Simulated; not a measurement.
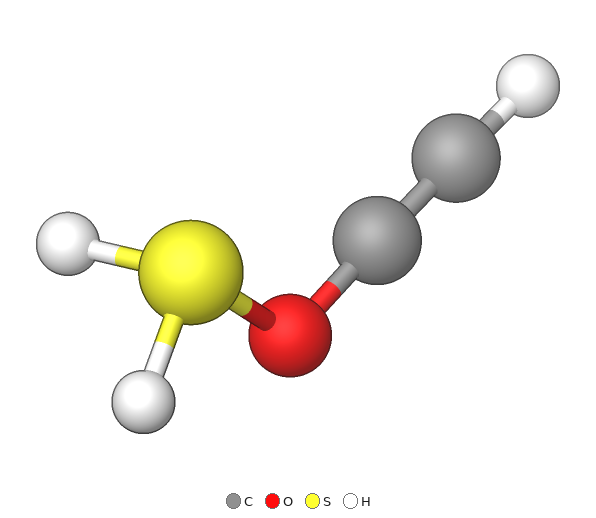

Charge +1, singlet. The geometry was computed by an optimisation with PBE0-D4/def2-TZVP. No frequency run is at hand to confirm it as a minimum. Method: RKS PBE0-D4/def2-TZVPP.

### What is the HOMO energy (Kohn–Sham orbital)?

−12.88 eV.

### What is the dispersion correction?

−8.6 kJ/mol.

### What is the HOMO–LUMO gap?

4.32 eV.

Timing: the PBE0-D4/def2-TZVPP run behind this (7 atoms in its input) took 2.3 s on 2 threads of virtual AMD Turin. The host was shared, and the program was a development build.
